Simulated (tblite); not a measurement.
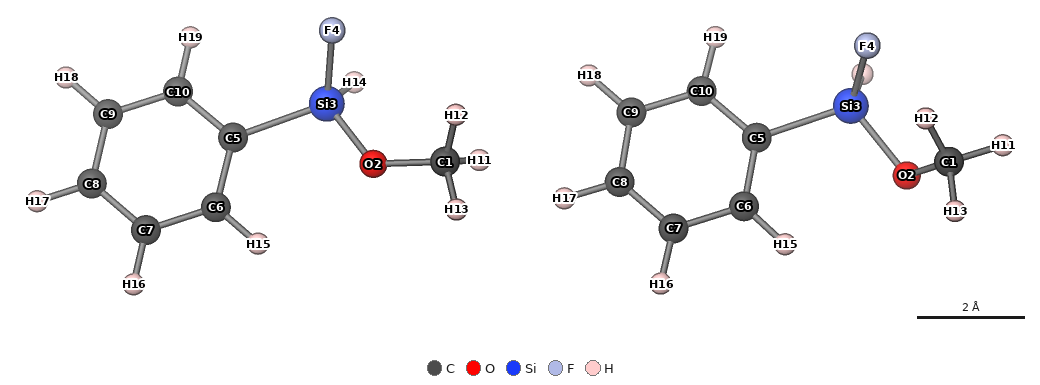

Two geometries of C₇H₉FOSi, drawn at one scale. One is the start of a relaxation, the other its converged end. A ball-and-stick model, seen at a tilt.

The calculation used GFN2-xTB geometry optimisation, gas phase (tblite 0.8.0). 

> Which geometry has the lower energy?

The left one is the relaxed one. H12 moves most after the best rigid fit: 0.94 Å. Largest moves by element: H 0.94 Å, O 0.82 Å, F 0.44 Å, C 0.30 Å, Si 0.22 Å. Near-neighbour distances that change, for instance: Si3–F4 1.703 → 1.621 Å, O2–Si3 1.691 → 1.612 Å, C1–H13 1.125 → 1.090 Å, C7–H16 1.107 → 1.081 Å. Among the angles between lasting bonds that change: C1–O2–Si3 107.9° → 128.8°, F4–Si3–H14 110.7° → 102.0°, C5–Si3–H14 110.2° → 116.1°. Among other motions, torsion angles change about O2–Si3 by about 55°, C1–O2 by about 35°. The energy falls by 75.1 kJ/mol in 113 geometry steps.

The GFN2-xTB geometry optimisation behind this (19 atoms in its input) took 1.7 s of wall time on one thread of Arm Neoverse N1, with a peak memory of 0.18 GiB. The host was shared, so the time is rough.
